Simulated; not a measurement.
# Ca on Pd(100): change of the work function

Wanted: Δφ(θ) for Ca/Pd(100), starting from the hollow site.

Main program and level: unnamed code; plane-wave DFT, RPBE, built-in PAW.

### 1. Starting point

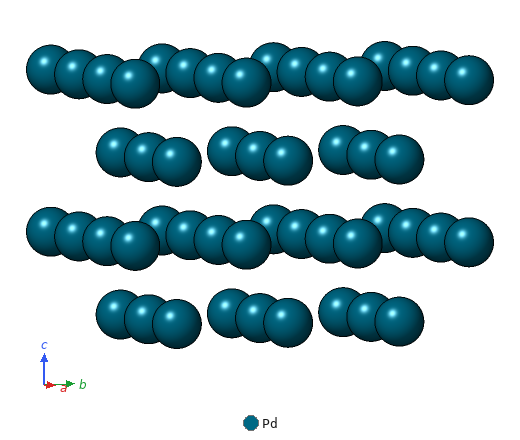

The starting structure, seen from the side, with the c axis up (palladium blue). 3×3×1 cells are drawn. Some periodic images of atoms are drawn too.

The cell holds 4 atoms: 4 Pd. Its edges and angles: a = 2.751 Å, b = 2.751 Å, c = 23.835 Å, α = 90.0°, β = 90.0°, γ = 90.0°. Vacuum lies along c.

### 2. The clean slab

The bare slab comes first, as the zero from which every change is counted. The two lowest layers are held at bulk places and the upper ones relax. The dipole correction removes the false field that a one-sided slab makes across the periodic vacuum, so each face gets a flat vacuum level of its own.

Contents of input.yaml:

```yaml
crystal:
  lattice:
    - [2.7506453788, 0.0, 0.0]
    - [0.0, 2.7506453788, 0.0]
    - [0.0, 0.0, 23.835]
  atoms:
    - { symbol: Pd, position: [0.5, 0.5, 0.3775959723] }
    - { symbol: Pd, position: [0.0, 0.0, 0.4591986574] }
    - { symbol: Pd, position: [0.5, 0.5, 0.5408013426] }
    - { symbol: Pd, position: [0.0, 0.0, 0.6224040277] }
kpoints:
  mp_grid: { grid: [11, 11, 1] }
hamiltonian:
  xc: rpbe
scf:
  occupations: { method: fermi_dirac, width: 0.1 }
  convergence: { dr2_threshold: 1.0e-08 }
efield:
  axis: 3
  dipole_correction: true
  ramp_position: 0.97
  ramp_width: 0.06
relax:
  f_tol: 0.02
  max_steps: 60
  constraints: [{ sites: [0, 1] }]
output:
  write_potential: true
  write_density: true
  volumetric_format: npy
```

Launch:

```bash
$ dft run input.yaml --threads 4 --pin off --max-ram 12288MiB --backend cpu --events-out ev --progress --plain --runs-dir out
```

Numbers of over 12 decimals in the logs are rounded to 6 here.

What it wrote:

```text
Engine: dft, aarch64-unknown-linux-gnu
Pseudopotentials: kind: paw
Pseudopotential: Pd, paw, valence charge 18, recommended cutoff 420 eV (normal), Pd.paw
Functional definition: RPBE
  parameter kappa = 0.804
  parameter beta = 0.066725
  exchange = rpbe_x(kappa = kappa, mu = beta*pi^2/3)
  correlation = pbe_c(beta = beta)
Crystal: 4 atoms, lattice volume = 180.337 Å³
Basis set: ecut = 420 eV, 3579 PW (Γ), exchange–correlation on 40×40×320 points (8 copies of the dense FFT grid, shifted against one another)
Bands: 44, of which v1, the nominal top of the filled ones, is band 36 counted from 1 (35 counted from 0)
Symmetry: 8 space group operations
k-points: 21 of 121
Non-local potential: Pd, projectors of the file, l = 0: 2, l = 1: 2, l = 2: 2, l = 3: 1
PAW form: soft (Blöchl's): semilocal exchange-correlation on the pseudo side does not see the compensation charge
PAW frozen core: Pd, regenerated for the run's functional, and the local potential with it (the file was generated under x = pbe(κ = 0.804, μ = 0.219515), c = pbe(β = 0.066725))
PAW one-centre angular grid: Pd, 590 points (default); XC on 64 Gauss nodes
Initial density: superposition of atomic densities (neutral atoms: chi_scale 0, normalization atom), corrected by the library's trained network
Initial wavefunctions: pseudopotential atomic-orbital guess
Functional: x = rpbe, c = pbe(β = 0.066725)
SCF iter   1: F=—  HF=-27921.171126 eV  |F-HF|=—  |Δ(HF+E_count)|=         —  Δρ=8.77e-3  dr2=6.85e-1  ethr=1.77e-3  p=0.000 e·Å  D=1.08e-13 V/Å  ΔV_dip=-0.00 eV  dr2_dipole=4.52e-8  V_vac-E_F(+/−)=4.75/4.75 eV  ⟨swp⟩=8.3  Hψ=4124  notcnv=0  defer=7
efield: sawtooth ramp at fractional position 0.9700 (set: `efield.ramp_position`, or a place that a band, a saddle search or an elastic batch's reference lends), width 0.0600; the density the first Hamiltonian is built on has a dipole p = 0.000 e·Å; the dipole correction subtracts the counter field D = 1.08e-13 V/Å, which shifts the + side's vacuum level by -0.00 eV against the − side's; the planar-averaged density in the ramp window peaks in size at 7.1e-6 e/Å³
preconditioner: auto → LDOS  [metal: Δε(μ)=0.014 eV  Ē_g=7.072 eV  σ=0.100 eV  W_gap=0.04  n_scr=28 (ndim 8)  ℏωp=17.5 eV  f_vac=0.617  D(μ)=7.99/eV (n_scr^D=72)  β→1.0]
SCF iter   2: F=—  HF=-27921.171789 eV  |F-HF|=—  |Δ(HF+E_count)|=   6.63e-4  Δρ=8.81e-3  dr2=1.69e-1  ethr=9.52e-4  p=-0.000 e·Å  D=-1.61e-5 V/Å  ΔV_dip=0.00 eV  dr2_dipole=6.93e-9  V_vac-E_F(+/−)=4.94/4.94 eV  ⟨swp⟩=2.9  Hψ=1622  notcnv=0  defer=26
SCF iter   3: F=—  HF=-27921.143574 eV  |F-HF|=—  |Δ(HF+E_count)|=   2.82e-2  Δρ=3.78e-3  dr2=8.25e-2  ethr=2.35e-4  p=-0.000 e·Å  D=-8.93e-6 V/Å  ΔV_dip=0.00 eV  dr2_dipole=1.34e-9  V_vac-E_F(+/−)=4.88/4.88 eV  ⟨swp⟩=2.0  Hψ=1426  notcnv=0  defer=26
SCF iter   4: F=—  HF=-27921.140395 eV  |F-HF|=—  |Δ(HF+E_count)|=   3.18e-3  Δρ=8.23e-4  dr2=1.16e-3  ethr=1.15e-4  p=-0.000 e·Å  D=-3.11e-6 V/Å  ΔV_dip=0.00 eV  dr2_dipole=1.10e-9  V_vac-E_F(+/−)=4.90/4.90 eV  ⟨swp⟩=1.8  Hψ=941  notcnv=0  defer=26
SCF iter   5: F=—  HF=-27921.140813 eV  |F-HF|=—  |Δ(HF+E_count)|=   4.18e-4  Δρ=2.22e-4  dr2=1.15e-4  ethr=1.62e-6  p=-0.000 e·Å  D=-4.41e-7 V/Å  ΔV_dip=0.00 eV  dr2_dipole=4.81e-9  V_vac-E_F(+/−)=4.89/4.89 eV  ⟨swp⟩=2.2  Hψ=1464  notcnv=0  defer=26
SCF iter   6: F=—  HF=-27921.140894 eV  |F-HF|=—  |Δ(HF+E_count)|=   8.09e-5  Δρ=5.35e-5  dr2=5.03e-6  ethr=1.59e-7  p=-0.000 e·Å  D=-1.09e-6 V/Å  ΔV_dip=0.00 eV  dr2_dipole=3.07e-10  V_vac-E_F(+/−)=4.90/4.90 eV  ⟨swp⟩=2.1  Hψ=1428  notcnv=0  defer=26
SCF iter   7: F=—  HF=-27921.141014 eV  |F-HF|=—  |Δ(HF+E_count)|=   1.20e-4  Δρ=1.67e-5  dr2=8.60e-7  ethr=6.99e-9  p=-0.000 e·Å  D=-6.44e-7 V/Å  ΔV_dip=0.00 eV  dr2_dipole=7.12e-11  V_vac-E_F(+/−)=4.90/4.90 eV  ⟨swp⟩=2.8  Hψ=1899  notcnv=0  defer=26
SCF iter   8: F=—  HF=-27921.141015 eV  |F-HF|=—  |Δ(HF+E_count)|=   6.21e-7  Δρ=6.57e-6  dr2=8.20e-8  ethr=1.19e-9  p=-0.000 e·Å  D=-6.18e-8 V/Å  ΔV_dip=0.00 eV  dr2_dipole=4.27e-11  V_vac-E_F(+/−)=4.90/4.90 eV  ⟨swp⟩=2.0  Hψ=1334  notcnv=0  defer=26
SCF iter   9: F=—  HF=-27921.141015 eV  |F-HF|=—  |Δ(HF+E_count)|=   1.10e-7  Δρ=2.11e-6  dr2=1.48e-8  ethr=1.39e-11  p=-0.000 e·Å  D=-8.91e-8 V/Å  ΔV_dip=0.00 eV  dr2_dipole=1.60e-12  V_vac-E_F(+/−)=4.90/4.90 eV  ⟨swp⟩=10.0  Hψ=6532  notcnv=0
SCF iter  10: F=-27921.141015 eV  HF=-27921.141015 eV  |F-HF|=8.63e-9  |Δ(HF+E_count)|=   1.90e-8  Δρ=6.49e-7  dr2=8.55e-10  ethr=1.39e-11  p=0.000 e·Å  D=2.05e-8 V/Å  ΔV_dip=-0.00 eV  dr2_dipole=3.18e-14  V_vac-E_F(+/−)=4.90/4.90 eV  ⟨swp⟩=9.0  Hψ=5787  notcnv=0
SCF 1 converged in 10 iterations: F = -27921.141015 eV  dr2 = 8.55e-10
  greatest PAW one-centre occupation: 1.000 electrons in one spin orbital (limit 2), on the Pd atom at site 0 (counted from 0), in its partial waves of l = 0
relax step   1: F+E_penalty+E_count = -27921.14101475 eV  Δ(F+E_penalty+E_count) = +0.000e0 eV  max|allowed force component| = 4.342e-1 eV/Å  Δτ_max = 0.0000 Å  (10 SCF iters, accepted)
Initial density: handed on by an earlier stage of this run
Initial wavefunctions: those handed on with the density
iter 1 solved again at ethr=3.40e-4 eV; its pass at ethr=3.10e-3 eV (dr2=2.45e-1 eV) is discarded
SCF iter   1: F=—  HF=-27921.236291 eV  |F-HF|=—  |Δ(HF+E_count)|=         —  Δρ=1.10e-2  dr2=2.79e-1  ethr=3.40e-4  p=0.000 e·Å  D=7.89e-8 V/Å  ΔV_dip=-0.00 eV  dr2_dipole=9.44e-3  V_vac-E_F(+/−)=4.94/4.94 eV  ⟨swp⟩=1.3  Hψ=3781  notcnv=0  defer=23
efield: sawtooth ramp at fractional position 0.9700 (set: `efield.ramp_position`, or a place that a band, a saddle search or an elastic batch's reference lends), width 0.0600; the density the first Hamiltonian is built on has a dipole p = 0.000 e·Å; the dipole correction subtracts the counter field D = 7.89e-8 V/Å, which shifts the + side's vacuum level by -0.00 eV against the − side's; the planar-averaged density in the ramp window peaks in size at 5.3e-6 e/Å³
eigensolver tolerance schedule calibrated: the retry pair's looser diagonalisation under-reported the residual by θ = 0.12 (0.13/decade); ethr = c·dr2/N_el runs at the constant in force after the calibration composes with the one it found (an armed cap, an earlier calibration), c = 6.1e-2
preconditioner: auto → LDOS  [metal: Δε(μ)=0.024 eV  Ē_g=7.109 eV  σ=0.100 eV  W_gap=0.06  n_scr=28 (ndim 8)  ℏωp=17.5 eV  f_vac=0.610  D(μ)=8.04/eV (n_scr^D=72)  β→1.0]
[...]
SCF iter   8: F=—  HF=-27921.186212 eV  |F-HF|=—  |Δ(HF+E_count)|=   6.02e-5  Δρ=2.61e-5  dr2=4.51e-6  ethr=2.38e-8  p=-0.000 e·Å  D=-3.44e-4 V/Å  ΔV_dip=0.01 eV  dr2_dipole=1.50e-7  V_vac-E_F(+/−)=4.92/4.92 eV  ⟨swp⟩=1.8  Hψ=1002  notcnv=0  defer=26
SCF iter   9: F=—  HF=-27921.186213 eV  |F-HF|=—  |Δ(HF+E_count)|=   1.45e-6  Δρ=9.03e-6  dr2=3.23e-7  ethr=3.85e-9  p=-0.000 e·Å  D=-3.49e-4 V/Å  ΔV_dip=0.01 eV  dr2_dipole=8.10e-9  V_vac-E_F(+/−)=4.92/4.91 eV  ⟨swp⟩=2.2  Hψ=1244  notcnv=0  defer=26
SCF iter  10: F=—  HF=-27921.186213 eV  |F-HF|=—  |Δ(HF+E_count)|=   2.95e-7  Δρ=3.79e-6  dr2=7.62e-8  ethr=2.76e-10  p=-0.000 e·Å  D=-3.47e-4 V/Å  ΔV_dip=0.01 eV  dr2_dipole=4.53e-10  V_vac-E_F(+/−)=4.92/4.91 eV  ⟨swp⟩=1.9  Hψ=1135  notcnv=0  defer=26
SCF iter  11: F=—  HF=-27921.186214 eV  |F-HF|=—  |Δ(HF+E_count)|=   5.19e-8  Δρ=1.18e-6  dr2=1.01e-8  ethr=6.51e-11  p=-0.000 e·Å  D=-3.48e-4 V/Å  ΔV_dip=0.01 eV  dr2_dipole=1.15e-10  V_vac-E_F(+/−)=4.92/4.91 eV  ⟨swp⟩=1.8  Hψ=1070  notcnv=0  defer=26
SCF iter  12: F=-27921.186214 eV  HF=-27921.186214 eV  |F-HF|=3.38e-10  |Δ(HF+E_count)|=   7.04e-9  Δρ=5.92e-7  dr2=1.75e-9  ethr=8.54e-12  p=-0.000 e·Å  D=-3.49e-4 V/Å  ΔV_dip=0.01 eV  dr2_dipole=9.12e-11  V_vac-E_F(+/−)=4.92/4.91 eV  ⟨swp⟩=8.3  Hψ=5379  notcnv=0
SCF 2 converged in 12 iterations: F = -27921.186214 eV  dr2 = 1.75e-9
relax step   2: F+E_penalty+E_count = -27921.18621353 eV  Δ(F+E_penalty+E_count) = -4.520e-2 eV  max|allowed force component| = 3.940e-2 eV/Å  Δτ_max = 0.1950 Å  (12 SCF iters, accepted)
SCF iter   1: F=—  HF=-27921.186266 eV  |F-HF|=—  |Δ(HF+E_count)|=         —  Δρ=3.06e-4  dr2=7.36e-4  ethr=1.69e-6  p=-0.000 e·Å  D=-3.49e-4 V/Å  ΔV_dip=0.01 eV  dr2_dipole=1.92e-4  V_vac-E_F(+/−)=4.92/4.91 eV  ⟨swp⟩=2.5  Hψ=1880  notcnv=0  defer=26
efield: sawtooth ramp at fractional position 0.9700 (set: `efield.ramp_position`, or a place that a band, a saddle search or an elastic batch's reference lends), width 0.0600; the density the first Hamiltonian is built on has a dipole p = -0.000 e·Å; the dipole correction subtracts the counter field D = -3.49e-4 V/Å, which shifts the + side's vacuum level by +0.01 eV against the − side's; the planar-averaged density in the ramp window peaks in size at 4.8e-6 e/Å³
preconditioner: auto → LDOS  [metal: Δε(μ)=0.003 eV  Ē_g=7.073 eV  σ=0.100 eV  W_gap=0.01  n_scr=28 (ndim 8)  ℏωp=17.5 eV  f_vac=0.609  D(μ)=8.09/eV (n_scr^D=72)  β→1.0]
SCF iter   2: F=—  HF=-27921.186276 eV  |F-HF|=—  |Δ(HF+E_count)|=   1.01e-5  Δρ=1.81e-4  dr2=1.17e-4  ethr=1.02e-6  p=-0.000 e·Å  D=-3.85e-4 V/Å  ΔV_dip=0.01 eV  dr2_dipole=9.20e-7  V_vac-E_F(+/−)=4.92/4.92 eV  ⟨swp⟩=2.0  Hψ=1419  notcnv=0  defer=26
SCF iter   3: F=—  HF=-27921.186256 eV  |F-HF|=—  |Δ(HF+E_count)|=   2.07e-5  Δρ=5.85e-5  dr2=4.21e-5  ethr=1.63e-7  p=-0.000 e·Å  D=-2.97e-4 V/Å  ΔV_dip=0.01 eV  dr2_dipole=5.36e-6  V_vac-E_F(+/−)=4.92/4.92 eV  ⟨swp⟩=2.3  Hψ=1483  notcnv=0  defer=26
SCF iter   4: F=—  HF=-27921.186325 eV  |F-HF|=—  |Δ(HF+E_count)|=   6.96e-5  Δρ=3.29e-5  dr2=1.33e-5  ethr=5.85e-8  p=-0.000 e·Å  D=-3.07e-4 V/Å  ΔV_dip=0.01 eV  dr2_dipole=1.95e-6  V_vac-E_F(+/−)=4.92/4.92 eV  ⟨swp⟩=1.9  Hψ=1065  notcnv=0  defer=26
SCF iter   5: F=—  HF=-27921.186311 eV  |F-HF|=—  |Δ(HF+E_count)|=   1.39e-5  Δρ=1.25e-5  dr2=1.77e-6  ethr=1.85e-8  p=-0.000 e·Å  D=-3.14e-4 V/Å  ΔV_dip=0.01 eV  dr2_dipole=6.67e-8  V_vac-E_F(+/−)=4.92/4.92 eV  ⟨swp⟩=1.8  Hψ=1016  notcnv=0  defer=26
SCF iter   6: F=—  HF=-27921.186311 eV  |F-HF|=—  |Δ(HF+E_count)|=   2.91e-8  Δρ=6.41e-6  dr2=2.06e-7  ethr=2.46e-9  p=-0.000 e·Å  D=-3.16e-4 V/Å  ΔV_dip=0.01 eV  dr2_dipole=1.29e-8  V_vac-E_F(+/−)=4.92/4.92 eV  ⟨swp⟩=2.0  Hψ=1196  notcnv=0  defer=26
SCF iter   7: F=—  HF=-27921.186311 eV  |F-HF|=—  |Δ(HF+E_count)|=   7.64e-8  Δρ=2.74e-6  dr2=5.59e-8  ethr=2.86e-10  p=-0.000 e·Å  D=-3.18e-4 V/Å  ΔV_dip=0.01 eV  dr2_dipole=2.68e-9  V_vac-E_F(+/−)=4.92/4.92 eV  ⟨swp⟩=1.7  Hψ=1031  notcnv=0  defer=26
SCF iter   8: F=-27921.186311 eV  HF=-27921.186311 eV  |F-HF|=1.20e-9  |Δ(HF+E_count)|=   2.74e-8  Δρ=1.04e-6  dr2=3.64e-9  ethr=1.39e-11  p=-0.000 e·Å  D=-3.19e-4 V/Å  ΔV_dip=0.01 eV  dr2_dipole=4.01e-12  V_vac-E_F(+/−)=4.92/4.92 eV  ⟨swp⟩=7.9  Hψ=6038  notcnv=0
SCF 3 converged in 8 iterations: F = -27921.186311 eV  dr2 = 3.64e-9
relax step   3: F+E_penalty+E_count = -27921.18631147 eV  Δ(F+E_penalty+E_count) = -9.793e-5 eV  max|allowed force component| = 1.513e-4 eV/Å  Δτ_max = 0.0045 Å  (8 SCF iters, accepted)
NSCF: frozen V_eff on 21 k-points
the band table was solved once a step of the walk had ended and its energy, with any forces and stress, was formed, with the checks that follow a solve (5105 applications of the Hamiltonian). They found nothing against the state; the energy, forces and stress were not computed again (output.eigenvalues in the input reference)
WARN: The output density's exchange-correlation potential varies sharply where the density is thin. Do not read a vacuum level from v_tot or v_xc, or from such a field of the output density. On a cell that repeats whose density bears no net charge and no dipole along the vacuum's axis use v_es (v_loc + v_h of the components); under efield.dipole_correction with no amplitude use v_es + v_field, which holds any externa [...]
SCF converged after 8 iterations
Free energy (F): -27921.186311 eV
Harris-Foulkes:  -27921.186311 eV  (|F-HF|=1.20e-9)
Internal energy: -27920.928532 eV  (E = F + TS)
E sigma→0 (E₀):  -27921.057422 eV
Entropy (-TS):   -0.257780 eV (-64.445 meV/atom)
Fermi energy:    3.206653 eV
Dipole field:    D = -0.000316 V/Å  (p = -0.000315 e·Å, saw-weighted, corrected)
Work function:   Φ+ = 4.9231 eV   Φ− = 4.9155 eV
Levels:          The Fermi level and band energies are counted from a zero that moves with the ramp; work functions are not
--- Per-component energies (eV) ---
  E_band       = -1716.531358
  E_kinetic    = 2053.827704
  E_local      = -117535.504897  (includes V_loc(G=0)·N_el)
  E_nonlocal   = 867.581547
  E_hartree    = 57528.876969
  E_xc         = -672.776515
  E_vxc        = -842.098666  (∫ρ·V_xc dr)
  E_paw        = -15033.091132  (= ΣΔE_a)
  E_vpaw       = -1318.090184  (= ΣTr[D̂ρ^β])
  E_aug_tail   = 0.000869  (compensation charges beyond the density's cutoff)
  E_efield     = 0.000000  (sawtooth field / dipole correction)
  E_vefield    = 0.001719  (∫n·V_field dr)
  E_ewald      = 44870.592288
  E_core_change = -0.435366  (= ΣΔE_core)
  E_smearing   = -0.257780  (= −TS)
  E_closure    = 0.000000  (closes the sum)
  Σ components = -27921.186311   (vs F -27921.186311, Δ=0.00e0)
--- Forces (eV/Å), atoms counted from 1 ---
  atom   1  Pd    -0.00000000     0.00000000    -0.41173115
  atom   2  Pd    -0.00000000     0.00000000     0.41168548
  atom   3  Pd    -0.00000000     0.00000000    -0.00009545
  atom   4  Pd    -0.00000000     0.00000000     0.00015129
  max |Σ_I F_I| component: 1.02e-5 eV/Å
--- Band table (eV; the first three rows and the last of 21) ---
  k-point 0: bands = [... 32 lower, 2.6703, 2.7101, 2.7101, 3.0887, 3.2038, 3.2945, 3.2945, 4.3072, ... 4 higher]
  k-point 1: bands = [... 32 lower, 2.4053, 2.4543, 2.8778, 2.9625, 3.0683, 3.1197, 3.3303, 4.7369, ... 4 higher]
  k-point 2: bands = [... 32 lower, 2.1955, 2.2968, 2.7531, 2.7904, 3.1087, 3.3072, 3.4606, 5.5877, ... 4 higher]
  k-point 20: bands = [... 32 lower, 3.3990, 3.4882, 3.7084, 3.7867, 7.2935, 8.1507, 9.3093, 10.2484, ... 4 higher]
--- Relaxed structure (3 steps of the walk, 3 accepted, 0 SCFs on fresh bases) ---
  F+E_penalty+E_count = -27921.18631147 eV   max|allowed force component| = 1.513e-4 eV/Å
  atoms:
    - { symbol: Pd, position: [0.5, 0.5, 0.377596] }
    - { symbol: Pd, position: [0.0, 0.0, 0.459199] }
    - { symbol: Pd, position: [0.5, 0.5, 0.545343] }
    - { symbol: Pd, position: [0, 0.0, 0.630549] }
```

Wall time 14 s (4 threads of Arm Neoverse V1, shared host); peak memory 0.5 GiB.

The steps of the relaxation:

| step | energy less that of the first step (eV) | largest force component (eV/Å) |
| --- | --- | --- |
| 1 | 0.0000 | 0.4342 |
| 2 | -0.0452 | 0.0394 |
| 3 | -0.0453 | 0.0002 |

Forces are held to the 8 operations that the run works with; a distortion that breaks them can't arise in this run.

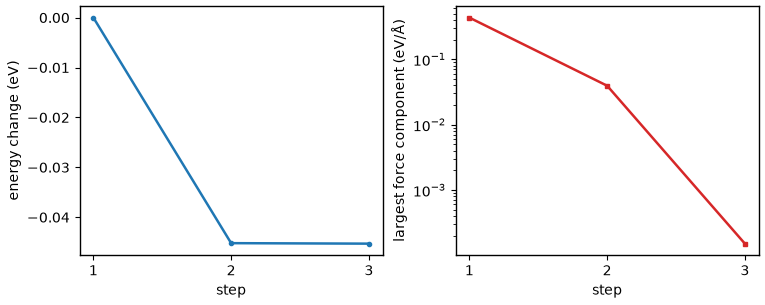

Energy and largest force along the relaxation.

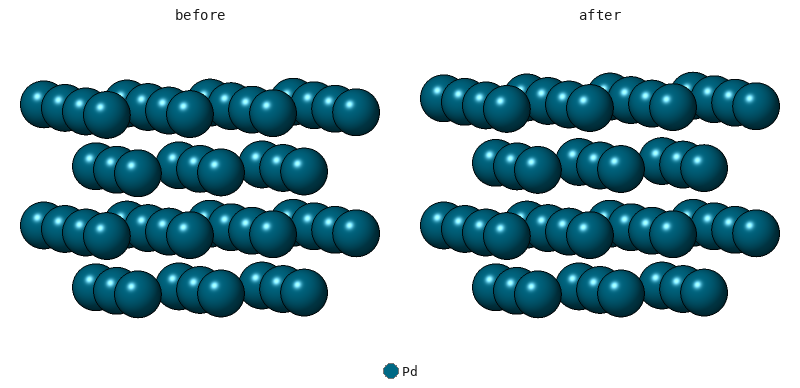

The structure before and after the relaxation, drawn at the same scale.

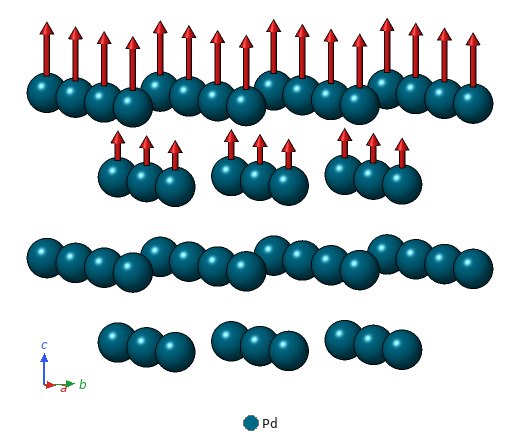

Displacements in the relaxation, exaggerated; the longest in the cell stands for 0.19 Å. 3×3×1 cells are drawn. Some periodic images of atoms are drawn too.

The atoms that moved most (Å):

| atom | dx | dy | dz | length |
| --- | --- | --- | --- | --- |
| Pd4 | 0.000 | 0.000 | 0.194 | 0.194 |
| Pd3 | 0.000 | 0.000 | 0.108 | 0.108 |

This step gave:

```
energy at zero smearing   : -27921.0574 eV
work function, upper face : 4.923 eV
dipole along the normal   : -3.15e-4 e·Å
```

Running mean over 1.945 Å of the planar mean; the ramp of the sawtooth is left out. Table of electron's electrostatic potential energy less the Fermi level by z:

| z (Å) | electron's electrostatic potential energy less the Fermi level (eV) |
| --- | --- |
| 3 | 4.92 |
| 4 | 4.92 |
| 5 | 4.91 |
| 6 | 4.87 |
| 7 | 4.35 |
| 8 | -1.81 |
| 9 | -8.14 |
| 10 | -8.52 |
| 11 | -8.47 |
| 12 | -7.56 |
| 13 | -8.35 |
| 14 | -7.59 |
| 15 | -8.00 |
| 16 | -2.07 |
| 17 | 4.31 |
| 18 | 4.88 |
| 19 | 4.92 |
| 20 | 4.92 |

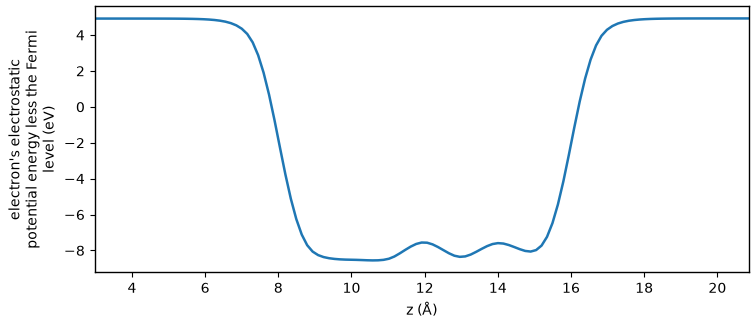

Electron's electrostatic potential energy less the Fermi level, plotted against z.

The relaxation took 3 steps and lowered the energy by 0.045 eV; the largest force on the free atoms ends at 1.5e-4 eV/Å.

The work function of the upper face is 4.92 eV.

[end of part 1 of 6]

[Logs are printed without paths, hosts, clocks, repeated set-up lines and the standing remarks that a program may print on its own settings, such as how far it seeks lower states.]

[Hosts, paths, dates, database ids (printed as entryN), source tags and the programs' standing remarks are cut or masked in the printed files.]

[Maps of the electrostatic potential energy from the program leave out the sawtooth potential of an applied field or a dipole correction, so their vacuum need not be flat; planar profiles and work functions include it.]
